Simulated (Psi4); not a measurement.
**ZnBrCl: geometry relaxation**

The run: geometry relaxation of ZnBrCl, SMILES [Cl][Zn][Br]. Method and program: PBE0/def2-TZVP, RKS, dispersion D4 (Psi4 1.11).

The geometry comes from this level: own PBE0/def2-TZVP.

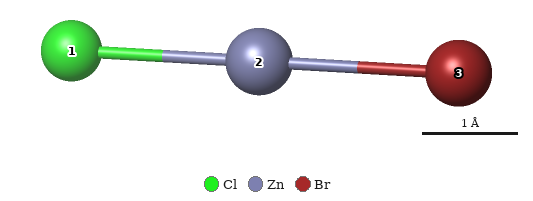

*The starting structure (ball-and-stick view, seen at a tilt; atoms are numbered from 1 in the order of the input). Sticks mark near contacts.*

Bond lengths as drawn: Br–Zn 2.22 Å and Cl–Zn 2.09 Å.

The input (job.inp):
```
memory 3.3 GB

molecule m {
  0 1
  Cl     1.281630     2.173960     0.958570
  Zn     0.623500     0.276840     0.387440
  Br    -0.077670    -1.739700    -0.220530
  symmetry c1
}

set {
  basis def2-TZVP
  scf_type df
  geom_maxiter 50
  max_force_g_convergence 0.0002
}

opt('pbe0-d4')
```

Run on 2 threads of Intel Xeon @ 2.50GHz (Skylake/Cascade Lake), 176 GiB of memory available, shared host.

Run as:
```bash
psi4 -i job.inp -o job.out -n 2
```

The program's output:
```
Psi4 1.11 release

gradient() will perform analytic gradient computation.

   => Loading Basis Set <=

    Name: DEF2-TZVP
    Role: ORBITAL
    Keyword: BASIS

   => PBE0-D4(BJ,EEQ)ATM: Empirical Dispersion <=

        a1 =       0.400856
        a2 =       5.029288
       alp =      16.000000
        s6 =       1.000000
        s8 =       1.200655
        s9 =       1.000000
        ga =       3.000000
        gc =       2.000000
        wf =       6.000000

         ---------------------------------------------------------
                                   SCF
                              RKS Reference
                        2 Threads,   3147 MiB Core
         ---------------------------------------------------------

  ==> Geometry <==

    Molecular point group: c1
    Full point group: Cs

    Geometry (in Angstrom), charge = 0, multiplicity = 1:

       Center              X                  Y                   Z               Mass
    ------------   -----------------  -----------------  -----------------  -----------------
         CL           1.087286079112     2.430185184538     0.000000000000    34.968852682000
         ZN           0.235220103453     0.524306793526     0.000000000000    63.929142010000
         BR          -0.672322399768    -1.501542921099    -0.000000000000    78.918337600000

  Running in c1 symmetry.

  Rotational constants: A = 666264.82802  B =      0.03493  C =      0.03493 [cm^-1]
  Rotational constants: A = 19974117047.22994  B =   1047.25666  C =   1047.25660 [MHz]
  Nuclear repulsion =  452.672996820671187

  Charge       = 0
  Multiplicity = 1
  Electrons    = 82
  Nalpha       = 41
  Nbeta        = 41

  ==> Algorithm <==

  SCF Algorithm Type is DF.
  DIIS enabled.
  MOM disabled.
  Fractional occupation disabled.
  Guess Type is SAD.
  Energy threshold   = 1.00e-08
  Density threshold  = 1.00e-08
  Integral threshold = 1.00e-12

  ==> Primary Basis <==

  Basis Set: DEF2-TZVP
    Blend: DEF2-TZVP
    Number of shells: 45
    Number of basis functions: 133
    Number of Cartesian functions: 152
    Spherical Harmonics?: true
    Max angular momentum: 3

  ==> DFT Potential <==

   => LibXC <=

    Version 7.1.2

   => Composite Functional: PBE0-D4BJEEQATM <=

    PBE0-d4bjeeqatm Hyb-GGA Exchange-Correlation Functional

    Deriv               =              1
    GGA                 =           TRUE
    Meta                =          FALSE

    Exchange Hybrid     =           TRUE
    MP2 Hybrid          =          FALSE

   => Exchange Functionals <=

    0.7500   Perdew, Burke & Ernzerhof

   => Exact (HF) Exchange <=

    0.2500               HF

   => Correlation Functionals <=

    1.0000   Perdew, Burke & Ernzerhof

   => LibXC Density Thresholds  <==

    XC_HYB_GGA_XC_PBEH:  1.00E-15

   => Molecular Quadrature <=

    Radial Scheme          =       TREUTLER
    Pruning Scheme         =           NONE
    Nuclear Scheme         =       TREUTLER

    Blocking Scheme        =         OCTREE
    BS radius alpha        =              1
    Pruning alpha          =              1
    Radial Points          =             75
    Spherical Points       =            302
    Total Points           =          64431
    Total Blocks           =            568
    Max Points             =            256
    Max Functions          =            119
    Weights Tolerance      =       1.00E-15

   => Loading Basis Set <=

    Name: (DEF2-TZVP AUX)
    Role: JKFIT
    Keyword: DF_BASIS_SCF

  ==> Integral Setup <==

  DFHelper Memory: AOs need 0.088 GiB; user supplied 2.150 GiB.
  SCF_SUBTYPE=INCORE selected. In-core MEM_DF algorithm will be used.
  Using in-core AOs.

  ==> MemDFJK: Density-Fitted J/K Matrices <==

    J tasked:                   Yes
    K tasked:                   Yes
    wK tasked:                   No
    Memory [MiB]:              2201
    Algorithm:                 Core
    Schwarz Cutoff:           1E-12
    Mask sparsity (%):       8.5590
    Fitting Condition:        1E-10

   => Auxiliary Basis Set <=

  Basis Set: (DEF2-TZVP AUX)
    Blend: DEF2-UNIVERSAL-JKFIT
    Number of shells: 156
    Number of basis functions: 658
    Number of Cartesian functions: 903
    Spherical Harmonics?: true
    Max angular momentum: 6

  Cached 100.0% of DFT collocation blocks in 0.155 [GiB].

  Minimum eigenvalue in the overlap matrix is 7.6238379430E-03.
  Reciprocal condition number of the overlap matrix is 1.9347711625E-03.
    Using symmetric orthogonalization.

  ==> Pre-Iterations <==

  SCF Guess: Superposition of Atomic Densities via on-the-fly atomic UHF (no occupation information).

   -------------------------
    Irrep   Nso     Nmo
   -------------------------
     A        133     133
   -------------------------
    Total     133     133
   -------------------------

  ==> Iterations <==

                           Total Energy        Delta E     RMS |[F,P]|

   @DF-RKS iter SAD: -4808.91578848587869   -4.80892e+03   0.00000e+00
   @DF-RKS iter   1: -4810.14069259711869   -1.22490e+00   3.32952e-02 ADIIS/DIIS
   @DF-RKS iter   2: -4762.80875107965039    4.73319e+01   7.13774e-02 ADIIS/DIIS
   @DF-RKS iter   3: -4812.84196210578011   -5.00332e+01   1.14489e-02 ADIIS/DIIS
   @DF-RKS iter   4: -4813.05689849147529   -2.14936e-01   4.11756e-03 ADIIS/DIIS
   @DF-RKS iter   5: -4813.18356233121449   -1.26664e-01   1.01310e-03 ADIIS/DIIS
   @DF-RKS iter   6: -4813.18708090540349   -3.51857e-03   2.27274e-04 ADIIS/DIIS
   @DF-RKS iter   7: -4813.18721371904212   -1.32814e-04   5.23337e-05 DIIS
   @DF-RKS iter   8: -4813.18723647025490   -2.27512e-05   1.33715e-05 DIIS
   @DF-RKS iter   9: -4813.18723728017812   -8.09923e-07   3.73126e-06 DIIS
   @DF-RKS iter  10: -4813.18723739345023   -1.13272e-07   6.51583e-07 DIIS
   @DF-RKS iter  11: -4813.18723739568304   -2.23281e-09   7.97939e-08 DIIS
   @DF-RKS iter  12: -4813.18723739572215   -3.91083e-11   1.17995e-08 DIIS
   @DF-RKS iter  13: -4813.18723739572670   -4.54747e-12   3.61172e-09 DIIS
  Energy and wave function converged.

  ==> Post-Iterations <==

   Electrons on quadrature grid:
      Ntotal   =   81.9999987181 ; deviation = -1.282e-06

    Orbital Energies [Eh]
    ---------------------

    Doubly Occupied:

       1A   -483.263475     2A   -347.674734     3A   -101.698622
       4A    -62.663661     5A    -56.436198     6A    -56.434345
       7A    -56.434345     8A    -42.414501     9A    -37.355932
      10A    -37.355932    11A    -37.353077    12A     -9.524860
      13A     -8.782499    14A     -7.256282    15A     -7.251934
      16A     -7.251934    17A     -6.590140    18A     -6.584023
      19A     -6.584023    20A     -4.961099    21A     -3.337029
      22A     -3.337029    23A     -3.334212    24A     -2.676395
      25A     -2.674472    26A     -2.674472    27A     -2.669495
      28A     -2.669466    29A     -0.836251    30A     -0.793561
      31A     -0.592625    32A     -0.592625    33A     -0.590890
      34A     -0.589635    35A     -0.589629    36A     -0.409843
      37A     -0.374185    38A     -0.345329    39A     -0.345329
      40A     -0.321370    41A     -0.321370

    Virtual:

      42A     -0.062981    43A     -0.017092    44A     -0.017091
      45A      0.072542    46A      0.088334    47A      0.151679
      48A      0.151679    49A      0.194927    50A      0.194927
      51A      0.196370    52A      0.236087    53A      0.236087
      54A      0.241835    55A      0.284460    56A      0.284460
      57A      0.332582    58A      0.332582    59A      0.351508
      60A      0.394686    61A      0.394686    62A      0.459758
      63A      0.465301    64A      0.465302    65A      0.477784
      66A      0.477784    67A      0.604000    68A      0.629317
      69A      0.694979    70A      0.694979    71A      0.900435
      72A      1.035971    73A      1.110316    74A      1.110316
      75A      1.149336    76A      1.149343    77A      1.215756
      78A      1.352217    79A      1.352228    80A      1.447332
      81A      1.447332    82A      1.524287    83A      1.524287
      84A      1.528834    85A      1.528834    86A      1.559817
      87A      1.626033    88A      1.626033    89A      1.642632
      90A      1.654057    91A      1.654058    92A      1.765802
      93A      1.765836    94A      1.818804    95A      1.918680
      96A      1.918680    97A      1.968621    98A      2.087401
      99A      2.087402   100A      2.095271   101A      2.095271
     102A      2.224801   103A      2.224802   104A      2.242839
     105A      2.256378   106A      2.256378   107A      2.298509
     108A      2.298509   109A      2.484238   110A      2.912041
     111A      3.937011   112A      4.010159   113A      4.010296
     114A      4.099121   115A      4.099121   116A      4.278368
     117A      4.748038   118A      4.748073   119A      4.878903
     120A      4.878903   121A      5.484945   122A      6.459946
     123A      6.459946   124A      6.463508   125A      6.463534
     126A      6.474951   127A      6.474951   128A      6.535320
     129A      7.421922   130A     10.756658   131A     10.756658
     132A     10.980721   133A     24.787495

    Final Occupation by Irrep:
              A
    DOCC [    41 ]
    NA   [    41 ]
    NB   [    41 ]

  @DF-RKS Final Energy: -4813.18723739572670

   => Energetics <=

    Nuclear Repulsion Energy =            452.6729968206711874
    One-Electron Energy =               -7603.4228283638494759
    Two-Electron Energy =                2480.9973718727678715
    DFT Exchange-Correlation Energy =    -143.4325801470898796
    Empirical Dispersion Energy =          -0.0021975782259284
    VV10 Nonlocal Energy =                  0.0000000000000000
    Total Energy =                      -4813.1872373957257878

Computation Completed

Properties will be evaluated at   0.000000,   0.000000,   0.000000 [a0]

Properties computed using the SCF density matrix

 Multipole Moments:

 ------------------------------------------------------------------------------------
     Multipole            Electronic (a.u.)      Nuclear  (a.u.)        Total (a.u.)
 ------------------------------------------------------------------------------------

 L = 1.  Multiply by 2.5417464519 to convert [e a0] to [Debye]
 Dipole X            :         -3.8439830            3.7968046           -0.0471784
 Dipole Y            :         -8.5894762            8.4817517           -0.1077245
 Dipole Z            :         -0.0000000            0.0000000            0.0000000
 Magnitude           :                                                    0.1176026

 ------------------------------------------------------------------------------------

	total time  =          5 seconds =       0.08 minutes

         ------------------------------------------------------------
                                   SCF GRAD
         ------------------------------------------------------------

  ==> Geometry <==

    Molecular point group: c1
    Full point group: Cs

    Geometry (in Angstrom), charge = 0, multiplicity = 1:

       Center              X                  Y                   Z               Mass
    ------------   -----------------  -----------------  -----------------  -----------------
         CL           1.087286079112     2.430185184538     0.000000000000    34.968852682000
         ZN           0.235220103453     0.524306793526     0.000000000000    63.929142010000
         BR          -0.672322399768    -1.501542921099    -0.000000000000    78.918337600000

  Nuclear repulsion =  452.672996820671187

  ==> Basis Set <==

  Basis Set: DEF2-TZVP
    Blend: DEF2-TZVP
    Number of shells: 45
    Number of basis functions: 133
    Number of Cartesian functions: 152
    Spherical Harmonics?: true
    Max angular momentum: 3

  ==> DFJKGrad: Density-Fitted SCF Gradients <==

    Gradient:                    1
    J tasked:                  Yes
    K tasked:                  Yes
    wK tasked:                  No
    Integrals threads:           2
    Memory [MiB]:             2360
    Schwarz Cutoff:          1E-12
    Fitting Condition:       1E-10

   => Auxiliary Basis Set <=

  Basis Set: (DEF2-TZVP AUX)
    Blend: DEF2-UNIVERSAL-JKFIT
    Number of shells: 156
    Number of basis functions: 658
    Number of Cartesian functions: 903
    Spherical Harmonics?: true
    Max angular momentum: 6

  ==> DFT Potential <==

   => LibXC <=

    Version 7.1.2

   => Composite Functional: PBE0-D4BJEEQATM <=

    PBE0-d4bjeeqatm Hyb-GGA Exchange-Correlation Functional

    Deriv               =              1
    GGA                 =           TRUE
    Meta                =          FALSE

    Exchange Hybrid     =           TRUE
    MP2 Hybrid          =          FALSE

   => Exchange Functionals <=

    0.7500   Perdew, Burke & Ernzerhof

   => Exact (HF) Exchange <=

    0.2500               HF

   => Correlation Functionals <=

    1.0000   Perdew, Burke & Ernzerhof

   => LibXC Density Thresholds  <==

    XC_HYB_GGA_XC_PBEH:  1.00E-15

   => Molecular Quadrature <=

    Radial Scheme          =       TREUTLER
    Pruning Scheme         =           NONE
    Nuclear Scheme         =       TREUTLER

    Blocking Scheme        =         OCTREE
    BS radius alpha        =              1
    Pruning alpha          =              1
    Radial Points          =             75
    Spherical Points       =            302
    Total Points           =          64431
    Total Blocks           =            568
    Max Points             =            256
    Max Functions          =            119
    Weights Tolerance      =       1.00E-15

  -Total Gradient:
     Atom            X                  Y                   Z
    ------   -----------------  -----------------  -----------------
       1       -0.000010147636     0.000000613109    -0.000000000000
       2       -0.000074607131    -0.000215024745     0.000000000000
       3        0.000051964632     0.000139273085     0.000000000000

	total time  =          2 seconds =       0.03 minutes

    			-----------------------------------------

    			 OPTKING 3.0: for geometry optimizations

    			        with contributions from

    			-----------------------------------------

	                            ===> Fragment 1 <==

	 Z (Atomic Numbers)          Masses                          Geom
	      17.000000            34.968853          2.05467291  4.59238443  0.00000000
	      30.000000            63.929142          0.44450157  0.99079625  0.00000000
	      35.000000            78.918338         -1.27050520 -2.83750489 -0.00000000

	 - Coordinate -           - BOHR/RAD -       - ANG/DEG -
	 R(1,2)           =         3.945135           2.087675
	 R(2,3)           =         4.194894           2.219842
	 L(1,2,3)         =         3.140836         179.956629
	 l(1,2,3)         =         3.141593         180.000000

	        --- Internal Coordinate Step in ANG or DEG, aJ/ANG or AJ/DEG ---
	-------------------------------------------------------------------------------
	           Coordinate      Previous         Force          Change          New
	           ----------      --------        ------          ------        ------
	               R(1,2)       2.08768       -0.00020       -0.00005       2.08763
	               R(2,3)       2.21984        0.00145        0.00052       2.22036
	             L(1,2,3)     179.95663        0.00000        0.00910     179.96573
	             l(1,2,3)     180.00000       -0.00000       -0.00000     180.00000
	-------------------------------------------------------------------------------

	                                 ==> Convergence Check <==

	Measures of convergence in internal coordinates in au.

	Criteria marked as inactive (o), active & met (*), and active & unmet ( ).

	----------------------------------------------------------------------------------------------~
	   Step    Total Energy     Delta E     Max Force     RMS Force      Max Disp      RMS Disp   ~
	----------------------------------------------------------------------------------------------~
	  Convergence Criteria              o    2.00e-04 *             o             o             o~
	----------------------------------------------------------------------------------------------~
	     1   -4813.18723740   -4.81e+03 o    1.76e-04 *    9.08e-05 o    9.75e-04 o    4.96e-04 o  ~
	----------------------------------------------------------------------------------------------

Next Geometry in Ang
	Fragment 1 (Ang)

	   Cl   1.0873968732   2.4302890293   0.0000000000
	   Zn   0.2351929460   0.5245248211  -0.0000000000
	   Br  -0.6724060364  -1.5018647934   0.0000000000

    Final optimized geometry and variables:
    Molecular point group: c1
    Full point group: Cs

    Geometry (in Angstrom), charge = 0, multiplicity = 1:

    CL           1.087286079112     2.430185184538     0.000000000000
    ZN           0.235220103453     0.524306793526     0.000000000000
    BR          -0.672322399768    -1.501542921099    -0.000000000000

    Psi4 run time: 0:00:09.03
```

Standard output:
```
Optimizer: Optimization complete!
```

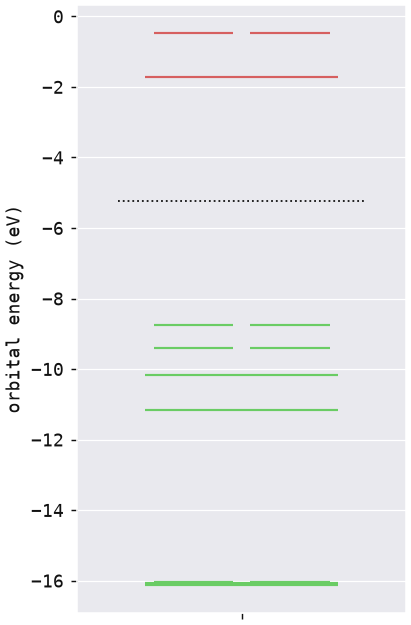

*Orbital energies near the frontier; the dotted line parts filled from empty levels, and levels within 0.02 eV of each other stand side by side.*

Highest filled −8.74 eV, lowest empty −1.71 eV, 7.03 eV apart.

Summary:

```tsv
quantity	value
outcome	converged
total energy	−4813.187237 hartree
dispersion energy	−0.002198 hartree
basis functions	133
HOMO	−8.74 eV
LUMO	−1.71 eV
dipole moment	0.30 D
wall time	11 s (CPU time 23 s)
peak memory	0.54 GiB
```
